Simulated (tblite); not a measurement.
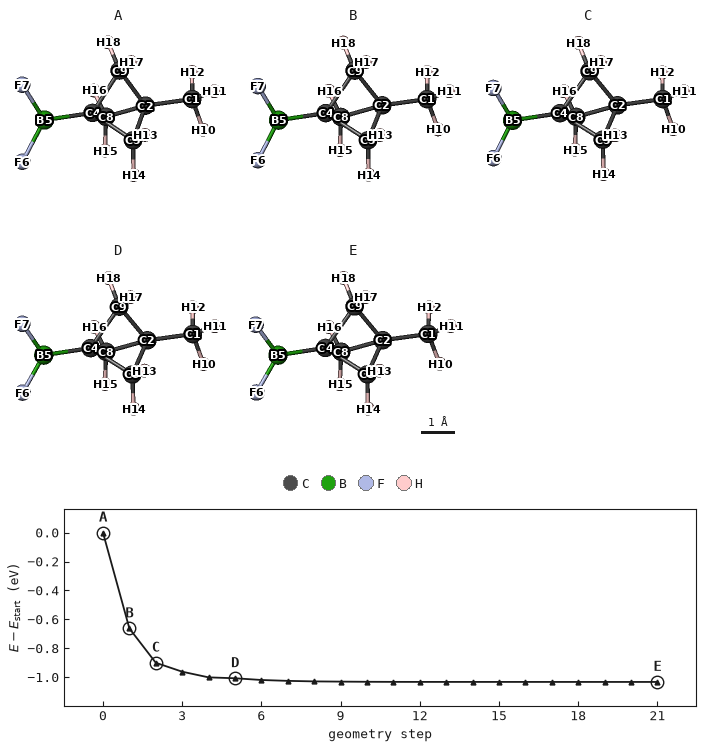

Frames of a relaxation of C₆H₉BF₂, marked on the history of the run. The picture is a ball-and-stick view, seen at a tilt.

Theory: GFN2-xTB geometry optimisation, gas phase (tblite). 

What happens along the run?

Over 21 geometry steps the energy falls by 1.032 eV. The largest move after the best rigid fit is that of F7, 0.16 Å. Largest moves by element: F 0.16 Å, C 0.08 Å, H 0.06 Å, B 0.04 Å. Near-neighbour distances that change, for instance: B5–F6 1.451 → 1.320 Å, B5–F7 1.442 → 1.319 Å, C3–H13 1.122 → 1.088 Å, C1–C2 1.534 → 1.502 Å. Bond angles that change, for instance: C2–C3–C4 68.8° → 75.1°, F6–B5–F7 119.9° → 113.6°, C2–C8–C4 69.8° → 75.1°. Cost: 0.42 s on 1 thread of Intel(R) Xeon(R) Processor @ 2.50GHz, on a shared host. From step 0 to 1: C atoms move most (0.06 Å), energy −0.663 eV. From step 1 to 2: F6 moves most (0.07 Å), energy −0.237 eV. From step 2 to 5: B and F atoms move most (0.04 Å), energy −0.107 eV. From step 5 to 21: F7 moves most (0.06 Å), energy −0.025 eV.
